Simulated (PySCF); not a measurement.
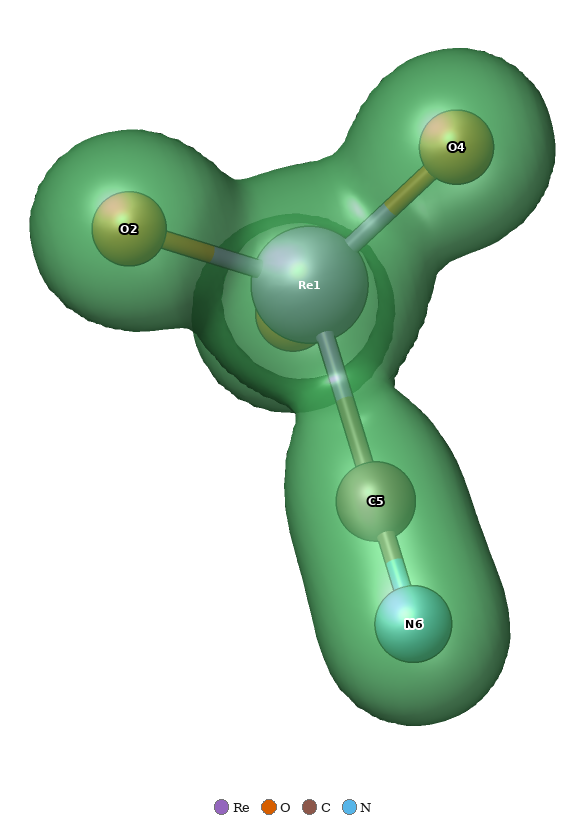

CNO$_{3}$Re. Isosurface of the electron density at 0.6 e/Å³ (green), seen at an oblique angle.

Core potentials replace the inner electrons of Re.

Theory: RKS B3LYP, Re def2-SVP with ECP60, O def2-SVP, C def2-SVP, N def2-SVP; non-relativistic Hamiltonian with scalar-relativistic core potentials where named; density fitting in PySCF.

The calculation's input:

```
mol = gto.M(atom='''
Re     0.00000    -0.09542    -0.23851
O      1.40442     0.07878    -1.18621
O      0.00000     0.99898     1.06669
O     -1.40442     0.07878    -1.18621
C      0.00000    -2.00183     0.53834
N      0.00000    -3.07886     0.97970''',
    basis={'Re': 'def2-SVP', 'O': 'def2-SVP', 'C': 'def2-SVP', 'N': 'def2-SVP'},
    ecp={'Re': 'def2-SVP'},
    charge=0, spin=0)
mf = dft.RKS(mol, xc='B3LYP')
mf.grids.atom_grid = (75, 302)  # f atoms: at least (60, 302), unpruned
mf = mf.density_fit()  # Re def2-universal-JKFIT, O def2-universal-JKFIT, C def2-universal-JKFIT, N def2-universal-JKFIT
mf.conv_tol = 1e-09; mf.max_cycle = 55
mf.kernel(dm0)
```

Run with:

```sh
OMP_NUM_THREADS=2 python run.py
```

How is the density connected at this value?

Answer. At this value the surface is in one piece. It bridges the sampled C–N (1.16 Å), Re–O (1.70 Å) and C–Re (2.06 Å) contacts, where the density stays above the isovalue. On the grid the lowest density along these lines, outside the cores, is 3.1 e/Å³ (C–N, 1.16 Å), 1.8 e/Å³ (Re–O, 1.70 Å) and 0.91 e/Å³ (C–Re, 2.06 Å).

The PySCF run behind this (6 atoms in its input) needed 12 s on 2 threads of Intel Xeon 6975P-C (Granite Rapids). The host was shared, so the time is rough.
